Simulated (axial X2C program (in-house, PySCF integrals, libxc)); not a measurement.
# Run report: RaBe, relativistic diatomic calculation

- system: RaBe, single determinant with Ω = 0. The distance is the PBE0 minimum at charge 0.
- method: expectation values, HF and Kohn-Sham, two-component X2C with atomic mean-field Coulomb and Gaunt terms, Ra dyall-cv3z, Be dyall-cv3z (cores contracted) (axial X2C program (in-house, PySCF integrals, libxc))

**The program's output**
```
two-component X2C + atomic mean field  PBE0
basis functions 233  fitting functions 1187  grid points 5087
iter        total energy     max residual
   1     -25013.981183482     7.41e-05
   2     -25013.981183483     2.28e-06
converged
one-electron -34098.24467148  Coulomb 9512.18714827  exact exchange -110.92534246  xc functional -339.66242278  nuclear repulsion 48.68540989  atomic mean-field constant -26.02130492
```

**Expectation values by level of theory**

| quantity | PBE0 | HF | LDA | B3LYP | r2SCAN |
| --- | --- | --- | --- | --- | --- |
| effective field for an electron dipole moment (GV/cm) | – | – | – | – | – |
| field gradient at the first nucleus (a.u.) | −0.867 | −0.666 | −1.01 | −0.875 | −1.10 |
| field gradient at the second nucleus (a.u.) | −0.0336 | −0.0123 | −0.0434 | −0.0368 | −0.0421 |
| A∥/gI, first nucleus (MHz) | – | – | – | – | – |
| A∥/gI, second nucleus (MHz) | – | – | – | – | – |

Each column comes from one determinant, in a basis with contracted cores. A dash marks a value that vanishes by symmetry, wasn't computed or didn't converge. The spread over the levels shows only part of the uncertainty.

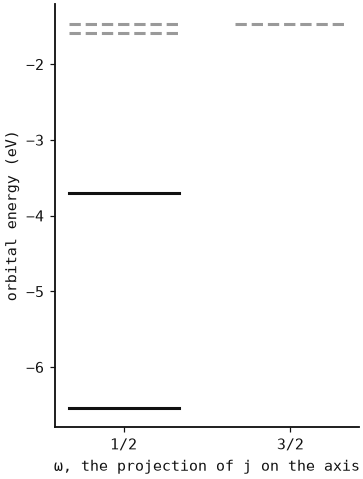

**Figure 1.** Orbital energies (PBE0) near the frontier at 3.83 Å, filled (solid) and empty (dashed); the Kramers partners at −ω are degenerate and not drawn. The highest filled spinor (1/2; 70 % Ra s, 20 % Be p) lies at −3.70 eV, the lowest empty one (1/2; 57 % Be p, 19 % Ra d) at −1.59 eV.

**Input file**
```
{"zs": [88, 4], "q": 0, "bas": ["dyall-cv3z", "dyall-cv3z"], "r0": 3.03, "levels": ["PBE0", "HF", "LDA", "B3LYP", "r2SCAN"], "nst": 3}
```

The line is the task of a batch: nuclear charges, charge, bases, the levels to run, a first guess of the distance and further settings. This report covers the levels named above. The log is that of the reference distance, started from orbitals converged before.

The run was one of a batch that the task file lists, launched with:
```bash
python <driver script> task.json out
```

**Summary**

| quantity | value |
| --- | --- |
| outcome | converged |
| hardware | 1 thread of Arm Neoverse V2, 24 GiB of memory available, shared host |
| wall time | 2.9 s |
| peak memory | 0.46 GiB |
